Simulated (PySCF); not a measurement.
**C2HfN2 (charge +2): density, localisation and related maps**

```xyz
5

Hf    0.0000    0.0000   -0.6554
N     1.4934    0.0000    0.5480
C     2.4145    0.0000    1.3620
N    -1.4934    0.0000    0.5480
C    -2.4145    0.0000    1.3620
```

Core potentials replace the inner electrons of Hf.

Computed with RKS PBE0, Hf def2-SVP with ECP60, N def2-SVP, C def2-SVP; non-relativistic Hamiltonian with scalar-relativistic core potentials where named; density fitting in PySCF 2.14.0.

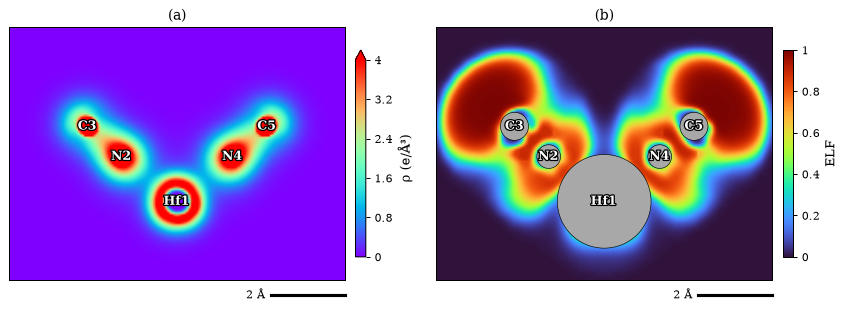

Figure 1. (a) electron density; (b) electron localisation function on the molecular plane. Grey discs cover the atomic cores in the ELF map.

> Interpret the plot.

Atoms in the plane: Hf, N and C. C–N (1.23 Å): ρ at the midpoint is about 3.1 e/Å³; the ELF peaks at about 0.90 between the atoms: a short, multiple covalent bond. Hf–N (1.92 Å): ρ is about 1 e/Å³ halfway; the ELF peaks at about 0.85 in the valence shell of N, 0.6 Å from its nucleus, and drops to about 0.30 between the two atoms. The ELF also peaks beside C3 and C5, away from the bonds: lone-pair regions.

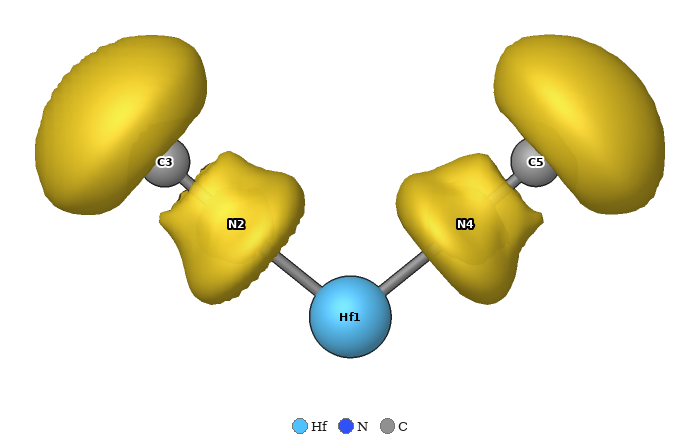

Figure 2. Isosurface of the ELF at 0.75 (yellow), seen across its widest extent. Only the valence region is drawn (cores and ρ < 0.01 e/Å³ removed).

> What do the ELF domains correspond to?

The ELF exceeds this value in two regions on N in which the atom's valence shell and bonds are merged and two lobes on C, pointing away from the bonds (lone pairs).

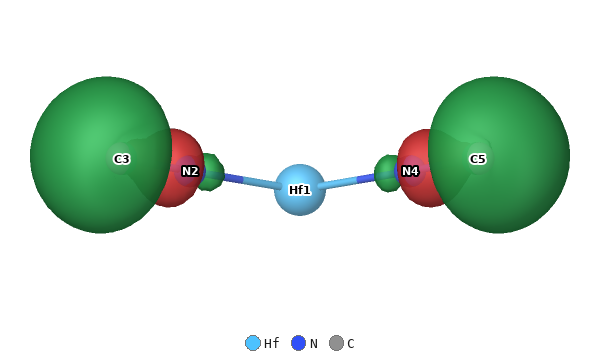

Figure 3. The HOMO at ±0.15 Å⁻³ᐟ² (green and red are the two phases), seen from one side.

> Where does this orbital lie, and at what energy?

Its weight (Hirshfeld) is mainly on C3 (about 45 %) and C5 (about 45 %); it is symmetric in the molecular plane (an in-plane orbital: σ, lone-pair or in-plane π type). Its energy is −19.05 eV.

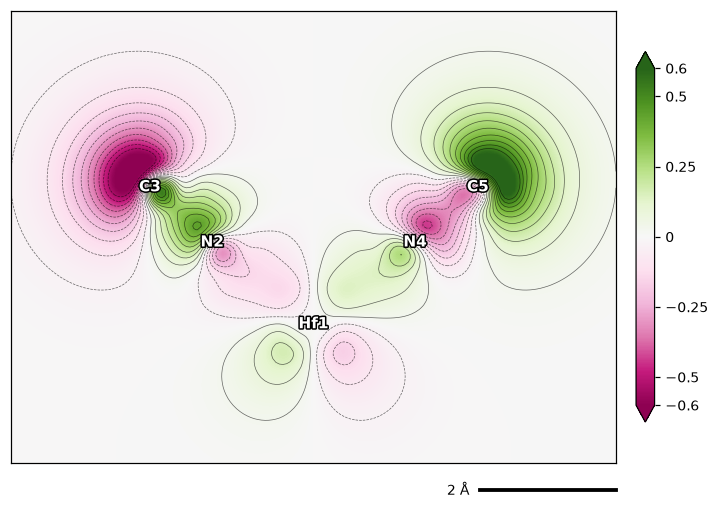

Figure 4. The HOMO−1 on the molecular plane (values in Å⁻³ᐟ²; the overall sign is arbitrary).

> Describe this orbital and give its energy.

It lies mainly on C3 (about 45 %) and C5 (about 45 %); it is symmetric in the molecular plane (an in-plane orbital: σ, lone-pair or in-plane π type). Its energy is −19.07 eV.

Timing: the PySCF run behind this (5 atoms in its input) took 8.4 s (wall time) on 2 threads of Intel Xeon 6975P-C (Granite Rapids). The host was shared with other jobs, which can slow a run.
